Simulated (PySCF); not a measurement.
Run report: C$_{7}$H$_{7}$FO, NMR shielding calculation

System: C$_{7}$H$_{7}$FO, SMILES FCOc1ccccc1.
Method: GIAO WP04/pcSseg-2 NMR shielding, non-relativistic, IEF-PCM chloroform (PySCF 2.14.0).

The geometry comes from this level: PBE0-D3(BJ)/def2-TZVP. Figures and captions count atoms from 1; the log counts them from 0 in places.

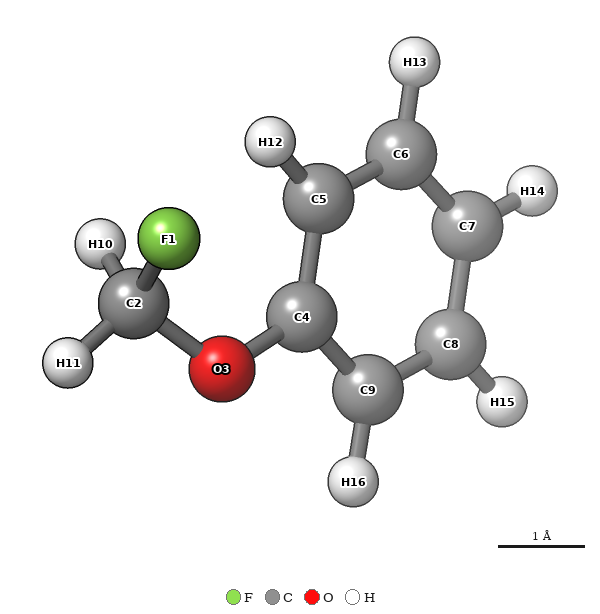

**Figure 1.** The structure (ball-and-stick view, seen at a tilt; atoms are numbered from 1 in the order of the input).

### Input
```
{"job": {"kind": "nmr", "xc": "WP04", "basis": "pcSseg-2", "pop": false, "solvent": "chloroform"}, "charge": 0, "multiplicity": 1}
F      3.005375    -0.869696     0.532217
C      2.597047    -0.115440    -0.544798
O      1.668138     0.823779    -0.172894
C      0.371815     0.417706     0.008029
C      0.002188    -0.904678     0.212987
C     -1.341834    -1.212413     0.378468
C     -2.306124    -0.218829     0.355440
C     -1.919479     1.101542     0.165930
C     -0.585746     1.423148    -0.009977
H      2.194021    -0.807630    -1.291864
H      3.466495     0.427483    -0.916266
H      0.749013    -1.684886     0.276698
H     -1.629330    -2.244911     0.540080
H     -3.351228    -0.468508     0.491655
H     -2.663677     1.889302     0.149282
H     -0.265638     2.446010    -0.166534
```

The first line tells a small driver script what to run in PySCF; the rest is the geometry in Å.

Launch command:
```bash
OMP_NUM_THREADS=2 python <driver script> task.json out
```

### Log
```
coarse grid: 14120 points
cycle   1  E = -455.7975846743  dE =  1.417e+00  |g| = 1.137e+00  |ddm| = 3.191e+00
cycle   2  E = -455.5524730961  dE =  2.451e-01  |g| = 1.658e+00  |ddm| = 2.264e+00
cycle   3  E = -456.0113108951  dE = -4.588e-01  |g| = 1.735e-01  |ddm| = 1.456e+00
cycle   4  E = -456.0164305049  dE = -5.120e-03  |g| = 6.466e-02  |ddm| = 1.677e-01
cycle   5  E = -456.0173860037  dE = -9.555e-04  |g| = 2.015e-02  |ddm| = 5.901e-02
cycle   6  E = -456.0174657247  dE = -7.972e-05  |g| = 8.585e-03  |ddm| = 2.022e-02
cycle   7  E = -456.0174822822  dE = -1.656e-05  |g| = 1.429e-03  |ddm| = 5.821e-03
cycle   8  E = -456.0174826815  dE = -3.993e-07  |g| = 5.618e-04  |ddm| = 1.462e-03
final grid: 138872 points
cycle   9  E = -456.0251473228  dE = -2.620e-04  |g| = 9.971e-03  |ddm| = 1.232e-01
cycle  10  E = -456.0251344510  dE =  1.287e-05  |g| = 1.305e-02  |ddm| = 1.838e-02
cycle  11  E = -456.0251691812  dE = -3.473e-05  |g| = 2.035e-03  |ddm| = 9.084e-03
cycle  12  E = -456.0251698070  dE = -6.257e-07  |g| = 7.229e-04  |ddm| = 1.981e-03
cycle  13  E = -456.0251698976  dE = -9.067e-08  |g| = 2.909e-04  |ddm| = 6.577e-04
cycle  14  E = -456.0251699125  dE = -1.488e-08  |g| = 8.365e-05  |ddm| = 2.243e-04
cycle  15  E = -456.0251699139  dE = -1.368e-09  |g| = 1.526e-05  |ddm| = 5.790e-05
cycle  16  E = -456.0251699139  dE = -5.207e-11  |g| = 4.599e-06  |ddm| = 1.402e-05
```

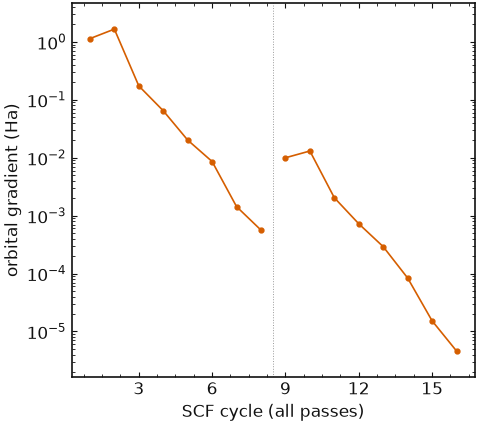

**Figure 2.** Convergence of the self-consistent field: orbital gradient against the SCF cycle. The dotted line marks the change from a coarse to the final integration grid. The first 8 cycles use a coarse grid, the final grid takes over at cycle 9, and the field converges after 16 cycles in all.

```
converged SCF energy = -456.0251699139

GIAO shielding tensors (ppm)
atom      isotropic    diamagn.    paramagn.     s11        s22        s33       span
  0 F      344.412     472.789    -128.377    240.310    362.411    430.515    190.205
  1 C       63.908     237.794    -173.886     37.838     59.643     94.243     56.405
  2 O      164.725     389.468    -224.743    116.727    135.517    241.931    125.204
  3 C        4.213     256.518    -252.306    -84.493      0.822     96.309    180.802
  4 C       51.983     259.008    -207.025    -39.887     33.910    161.924    201.810
  5 C       35.109     254.170    -219.061    -78.314     20.732    162.908    241.222
  6 C       42.550     254.067    -211.517    -69.095     30.707    166.037    235.132
  7 C       35.449     252.897    -217.448    -76.931     20.331    162.948    239.880
  8 C       47.831     255.703    -207.872    -44.965     33.928    154.529    199.494
  9 H       26.039      30.507      -4.468     23.394     25.878     28.845      5.451
 10 H       26.003      27.074      -1.071     21.331     26.638     30.040      8.710
 11 H       24.567      34.494      -9.926     19.976     23.709     30.017     10.041
 12 H       24.375      30.973      -6.598     21.017     24.179     27.931      6.914
 13 H       24.637      29.155      -4.517     21.504     24.744     27.664      6.159
 14 H       24.411      29.251      -4.839     21.175     24.435     27.624      6.449
 15 H       24.702      31.974      -7.272     21.193     24.118     28.794      7.600
```

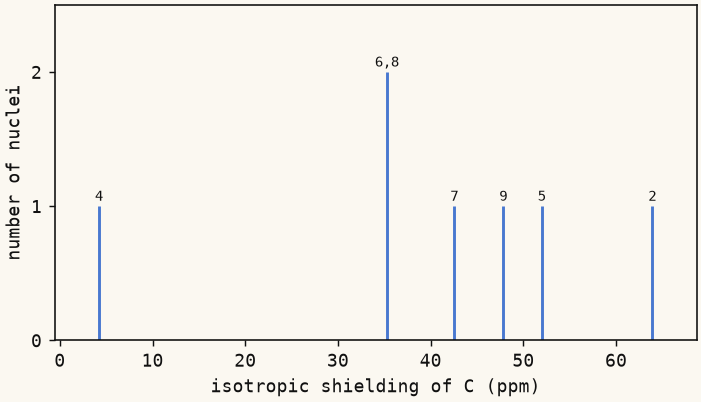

**Figure 3.** Isotropic shieldings of the carbon nuclei in this fixed geometry, labelled by atom number; shielding grows to the right, so chemical shift grows to the left. The least shielded is C4 (4.2 ppm), the most shielded C2 (63.9 ppm).

### Results in brief

| quantity | value |
| --- | --- |
| outcome | converged |
| total energy | −456.025170 hartree |
| HOMO | −7.99 eV |
| LUMO | −2.39 eV |
| dipole moment | 2.02 D |
| isotropic shielding, F | 344.4 ppm |
| isotropic shielding, C | 4.2 to 63.9 ppm |
| isotropic shielding, O | 164.7 ppm |
| isotropic shielding, H | 24.4 to 26.0 ppm |
| hardware | 2 CPU threads, shared host |
| wall time | 3.2 min (CPU time 6.1 min) |
| peak memory | 2.8 GiB |

Hardware: 2 threads of Intel Xeon at 2.5 GHz. The machine was shared with other jobs.
